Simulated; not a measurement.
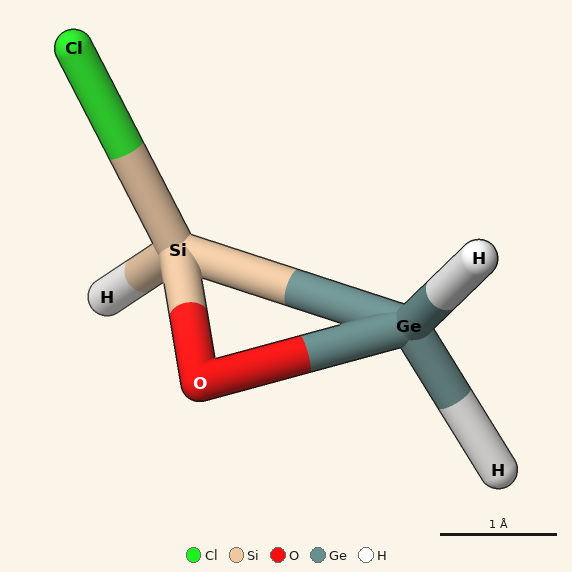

The structure as it stands in the input.

Input:

```yaml
crystal:
  periodic: [false, false, false]
  atoms:
    - {symbol: Cl, position_ang: [0.946668, -2.488778, 0.655655]}
    - {symbol: Si, position_ang: [-0.269326, -1.038189, -0.101796]}
    - {symbol: O, position_ang: [0.399821, 0.013176, -1.157412]}
    - {symbol: Ge, position_ang: [0.044767, 1.152857, 0.326895]}
    - {symbol: H, position_ang: [-1.537989, -1.691914, -0.484359]}
    - {symbol: H, position_ang: [-0.900248, 2.274099, -0.128214]}
    - {symbol: H, position_ang: [1.377507, 1.710650, 0.843530]}
basis:
  gaussian: {orbitals: "6-31G*"}
hamiltonian: {xc: {name: PBE}, dispersion: d4}
md: {timestep: 2 fs, n_steps: 30, ensemble: nvt_langevin, temperature: 300, initial_velocities: maxwell_boltzmann, friction: 0.01, seed: 114}
```

Command:

```sh
dft run in.yaml --threads 2 --pin off --events-out ev --progress --plain --max-ram 4352MiB
```

Result (its end):

```
mean field -78987.21451077 eV, -2902.7265938137 hartree, gradient 1.6e-5 eV, S^2 0.000000; 1 other end points of the search recorded, 0 dependent functions left out
the calculation of the forces begins
reference -78987.21455110 eV, -2902.7265952959 hartree; 37, 37 occupied and 57, 57 virtual orbitals, 1059 factors
md step    30: t =    60.00 fs  T =    85.1 K  F+E_penalty+E_count = -78987.40007322 eV  E_kin = 0.076962 eV  (28 SCF iters, 5 dispersion substeps)
Total energy: -78987.40011356 eV, -2902.7334145905 hartree
Atom 0 at     0.855536    -2.535636     0.563311 Å, force     0.382771    -0.515618     0.214986 eV/Å
Atom 1 at    -0.350628    -1.048590    -0.125932 Å, force     0.059489     0.461615     0.633119 eV/Å
Atom 2 at     0.294908    -0.033731    -1.228024 Å, force     0.095401     0.482721    -0.434393 eV/Å
Atom 3 at     0.128275     1.160747     0.394088 Å, force    -1.042162     0.370462    -0.508389 eV/Å
Atom 4 at    -1.693710    -1.642295    -0.205483 Å, force    -0.422950    -0.070061    -0.224547 eV/Å
Atom 5 at    -0.810995     2.414680    -0.097558 Å, force     0.597813    -0.792795     0.299203 eV/Å
Atom 6 at     1.542872     1.682057     0.692632 Å, force     0.329638     0.063675     0.020021 eV/Å
Dipole moment:    -0.246074     0.153967     0.264737 e Å
```

The run converged.

Run time: the run behind this (7 atoms in its input) took 28 s on 2 threads of Intel Xeon Platinum 8581C. The host was shared with other jobs. The program was a development build.
